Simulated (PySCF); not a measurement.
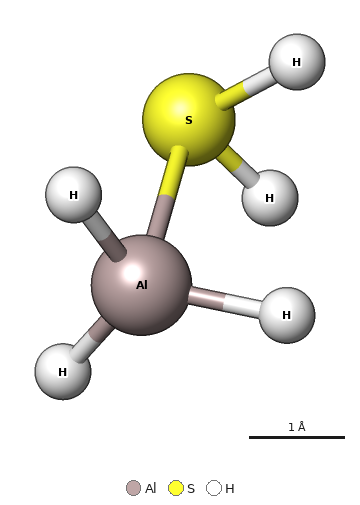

Figure 1. The structure as given in the input (ball-and-stick view, seen at a tilt). Sticks mark near contacts. Bond lengths as drawn: Al–H 1.56 to 1.58 Å, Al–S 2.47 Å and H–S 1.33 to 1.60 Å.

**Single-point calculation, with input and output: AlH5S**

The run: single-point calculation of AlH5S (Al(H2S)H3). Method and program: QCISD(T)/STO-6G, RHF (PySCF 2.14.0).

A bond length was changed on purpose from its optimised value.

Input (calc.py)
```python
from pyscf import gto, scf, cc

molecule = gto.M(
    atom='''
Al   0.057659  -0.478337  -1.016863
S    0.079689  -0.508307   1.453637
H    0.512600   1.030130   1.485280
H   -1.217621  -0.207057   1.471127
H    1.610009  -0.443557  -1.193913
H   -0.738281   0.882893  -1.051533
H   -0.736901  -1.813967  -1.179363
''',
    verbose=4,
    spin=0,
    max_memory=1860,
    basis='sto-6g',
)

calc0 = scf.RHF(molecule)
calc0.conv_tol = 1e-10
calc0.kernel()
if not calc0.converged:
    calc0 = calc0.newton().run(calc0.mo_coeff, calc0.mo_occ)

mycc = cc.QCISD(calc0, frozen=10)
mycc.kernel()
e_t = mycc.qcisd_t()
e_final = mycc.e_tot + e_t
print('E(%s) = %.9f' % ('QCISD(T)', e_final))
```

Launch command:
```bash
OMP_NUM_THREADS=1 python calc.py
```

Log
```
PySCF version 2.14.0

[INPUT] num. atoms = 7
[INPUT] num. electrons = 34
[INPUT] charge = 0
[INPUT] spin (= nelec alpha-beta = 2S) = 0
[INPUT] symmetry False subgroup None
[INPUT] Mole.unit = angstrom
[INPUT] Symbol           X                Y                Z      unit          X                Y                Z       unit  Magmom
[INPUT]  1 Al     0.057659000000  -0.478337000000  -1.016863000000 AA    0.108959718616  -0.903925925246  -1.921592576204 Bohr   0.0
[INPUT]  2 S      0.079689000000  -0.508307000000   1.453637000000 AA    0.150590385140  -0.960561017199   2.746975814534 Bohr   0.0
[INPUT]  3 H      0.512600000000   1.030130000000   1.485280000000 AA    0.968673611452   1.946663572698   2.806772418294 Bohr   0.0
[INPUT]  4 H     -1.217621000000  -0.207057000000   1.471127000000 AA   -2.300970213519  -0.391281022174   2.780027124453 Bohr   0.0
[INPUT]  5 H      1.610009000000  -0.443557000000  -1.193913000000 AA    3.042476068085  -0.838201250634  -2.256168586558 Bohr   0.0
[INPUT]  6 H     -0.738281000000   0.882893000000  -1.051533000000 AA   -1.395148892970   1.668425967296  -1.987109380942 Bohr   0.0
[INPUT]  7 H     -0.736901000000  -1.813967000000  -1.179363000000 AA   -1.392541070918  -3.427900828999  -2.228673071445 Bohr   0.0

nuclear repulsion = 84.3373156147276
number of shells = 15
number of NR pGTOs = 138
number of NR cGTOs = 23
basis = sto-6g
ecp = {}

******** <class 'pyscf.scf.hf.RHF'> ********
method = RHF
initial guess = minao
damping factor = 0
level_shift factor = 0
DIIS = <class 'pyscf.scf.diis.CDIIS'>
diis_start_cycle = 1
diis_space = 8
diis_damp = 0
SCF conv_tol = 1e-10
SCF conv_tol_grad = None
SCF max_cycles = 50
direct_scf = True
direct_scf_tol = 1e-13
Set gradient conv threshold to 1e-05
Initial guess from minao.
init E= -639.234331678427
  HOMO = -0.312265288865805  LUMO = 0.133396281919881  gap/eV = 12.12707
cycle= 1 E= -639.96470587387  delta_E= -0.73  |g|= 0.223  |ddm|= 2.53
  HOMO = -0.29709287152415  LUMO = 0.256878775781897  gap/eV = 15.07434
cycle= 2 E= -639.99396379357  delta_E= -0.0293  |g|= 0.0536  |ddm|= 0.474
  HOMO = -0.305446723517807  LUMO = 0.265550685850627  gap/eV = 15.53763
cycle= 3 E= -639.995763303862  delta_E= -0.0018  |g|= 0.0133  |ddm|= 0.122
  HOMO = -0.310055496073515  LUMO = 0.272708846685568  gap/eV = 15.85783
cycle= 4 E= -639.995887534138  delta_E= -0.000124  |g|= 0.00108  |ddm|= 0.0368
  HOMO = -0.310138207428315  LUMO = 0.272800243395949  gap/eV = 15.86256
cycle= 5 E= -639.995888488308  delta_E= -9.54e-07  |g|= 0.000201  |ddm|= 0.00332
  HOMO = -0.310168040409217  LUMO = 0.27288237670025  gap/eV = 15.86561
cycle= 6 E= -639.995888533735  delta_E= -4.54e-08  |g|= 5.78e-05  |ddm|= 0.000759
  HOMO = -0.310158941598899  LUMO = 0.272874597523888  gap/eV = 15.86515
cycle= 7 E= -639.995888538134  delta_E= -4.4e-09  |g|= 1.7e-05  |ddm|= 0.000246
  HOMO = -0.31015824741481  LUMO = 0.27287156852386  gap/eV = 15.86505
cycle= 8 E= -639.995888538554  delta_E= -4.2e-10  |g|= 3.28e-06  |ddm|= 8.91e-05
  HOMO = -0.310158553011789  LUMO = 0.272872254007448  gap/eV = 15.86508
cycle= 9 E= -639.995888538567  delta_E= -1.27e-11  |g|= 5.45e-07  |ddm|= 1.56e-05
  HOMO = -0.310158487509728  LUMO = 0.272872120143325  gap/eV = 15.86507
Extra cycle  E= -639.995888538567  delta_E= -4.55e-13  |g|= 2.2e-07  |ddm|= 1.38e-06
converged SCF energy = -639.995888538567

******** <class 'pyscf.cc.qcisd.QCISD'> ********
QCISD nocc = 7, nmo = 13
frozen orbitals 10
max_cycle = 50
direct = 0
conv_tol = 1e-07
conv_tol_normt = 1e-05
diis_space = 6
diis_start_cycle = 0
diis_start_energy_diff = 1e+09
Init t2, MP2 energy = -640.070742003056  E_corr(MP2) -0.0748534644887783
Init E_corr(QCISD) = -0.0748534644888098
cycle = 1  E_corr(QCISD) = -0.0976947456550519  dE = -0.0228412812  norm(t1,t2) = 0.0574069
cycle = 2  E_corr(QCISD) = -0.106031611944082  dE = -0.00833686629  norm(t1,t2) = 0.0228237
cycle = 3  E_corr(QCISD) = -0.111346200559332  dE = -0.00531458862  norm(t1,t2) = 0.00950695
cycle = 4  E_corr(QCISD) = -0.11134299988446  dE = 3.20067487e-06  norm(t1,t2) = 0.00126078
cycle = 5  E_corr(QCISD) = -0.111336060340543  dE = 6.93954392e-06  norm(t1,t2) = 0.000318971
cycle = 6  E_corr(QCISD) = -0.111339348241273  dE = -3.28790073e-06  norm(t1,t2) = 0.000106373
cycle = 7  E_corr(QCISD) = -0.11133864095005  dE = 7.07291222e-07  norm(t1,t2) = 3.91471e-05
cycle = 8  E_corr(QCISD) = -0.111338471219726  dE = 1.69730324e-07  norm(t1,t2) = 1.78487e-05
cycle = 9  E_corr(QCISD) = -0.11133844010377  dE = 3.11159563e-08  norm(t1,t2) = 8.26916e-06
```

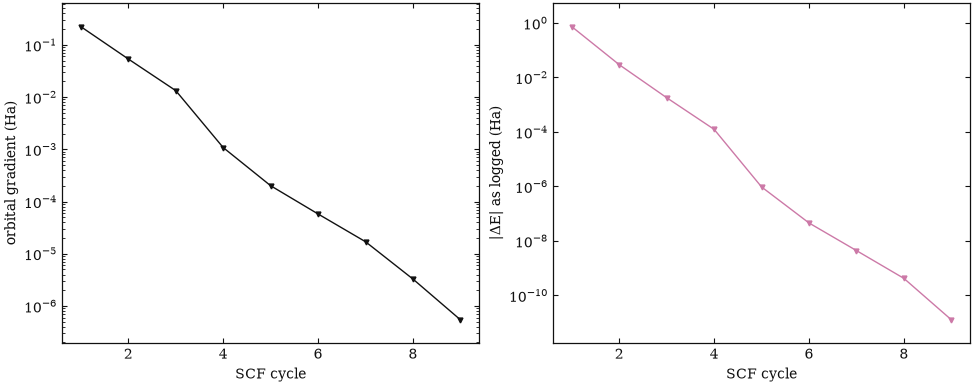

Figure 2. Convergence of the self-consistent field: orbital gradient and size of the energy change against the SCF cycle. The residual falls at every step.

```
QCISD converged
E(QCISD) = -640.1072269786711  E_corr = -0.1113384401037701
QCISD(T) correction = -0.000486098113153212
E(QCISD(T)) = -640.107713077
```

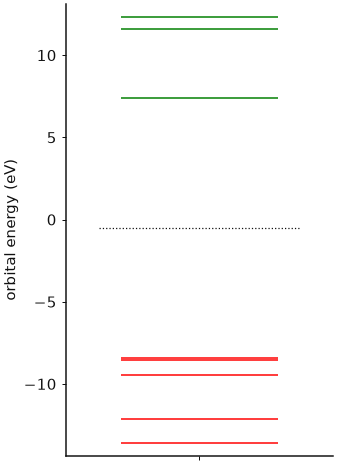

Figure 3. Orbital energies near the frontier (SCF reference); the dotted line parts filled from empty levels, and levels within 0.02 eV of each other stand side by side. Highest filled −8.44 eV, lowest empty 7.43 eV, 15.87 eV apart.

Summary

- outcome: converged
- total energy: −640.107713 hartree
- SCF energy: −639.995889 hartree
- correlation energy: −0.111825 hartree
- (T) correction: −0.000486 hartree
- basis functions: 23
- T1 diagnostic: 0.008
- HOMO of the SCF reference: −8.44 eV
- LUMO of the SCF reference: 7.43 eV
- hardware: 1 thread of Arm Neoverse V1, 24 GiB of memory available, shared host
- wall time: 1.1 s
- peak memory: 0.1 GiB
